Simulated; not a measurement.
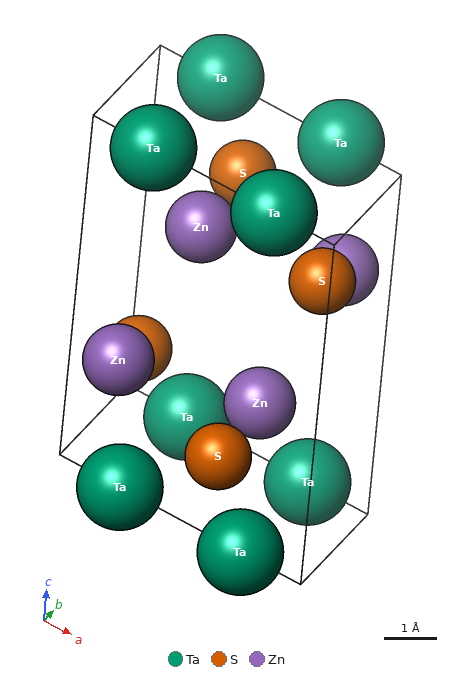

The crystal in a spheres-only representation, seen slightly off an axis. Atoms at the boundary of the simulation cell (the box) are drawn once for each face, edge or corner they touch.

```yaml
crystal:
  lattice:
    - [0.00000, 0.00000, 5.38708]
    - [6.04357, 0.00000, 0.00000]
    - [3.02179, 5.50826, -2.69354]
  atoms:
    - { symbol: Ta, position: [0.25000, 0.00000, 0.00000] }
    - { symbol: Ta, position: [0.75000, 0.00000, 0.00000] }
    - { symbol: S, position: [0.89650, 0.29880, 0.79300] }
    - { symbol: S, position: [0.10350, 0.70120, 0.20700] }
    - { symbol: S, position: [0.60350, 0.09180, 0.20700] }
    - { symbol: S, position: [0.39650, 0.90820, 0.79300] }
    - { symbol: Zn, position: [0.14780, 0.19720, 0.29560] }
    - { symbol: Zn, position: [0.85220, 0.80280, 0.70440] }
    - { symbol: Zn, position: [0.35220, 0.49280, 0.70440] }
    - { symbol: Zn, position: [0.64780, 0.50720, 0.29560] }
```

Theory: DFT, PAW plane waves, PBE. Numerical settings: wavefunction cutoff 420 eV, k-grid 6×6×6, Fermi-Dirac smearing of 0.1 eV, no spin polarisation. The pressure of the cell is 35 GPa.

Q: What does a Bader analysis give?

A: Ta +1.31 e; Zn +0.36 e; S -1.01 e.

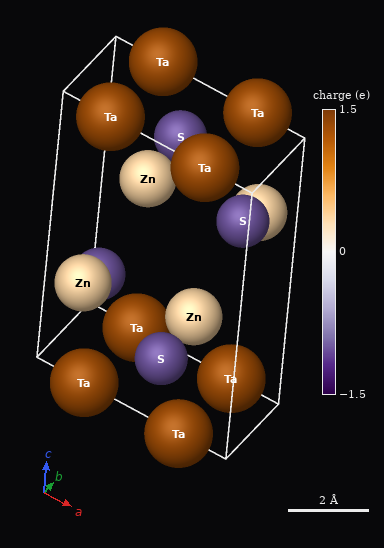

The atoms coloured by those charges.

The picture shows a generated cell, made by putting these elements into a known structure type (the compound may or may not exist in this form); the geometry isn't optimised. An electronic-structure calculation with the program was run on it.

At this level of theory the cell isn't at rest (compressed, at 35 GPa and force components up to 6.9 eV/Å), so its distances can differ from those at equilibrium, the more so the softer the solid.

Time and hardware: the run behind this (10 atoms in its input) took 1.9 min (wall time) on one thread (processor not recorded). The program was a development build.
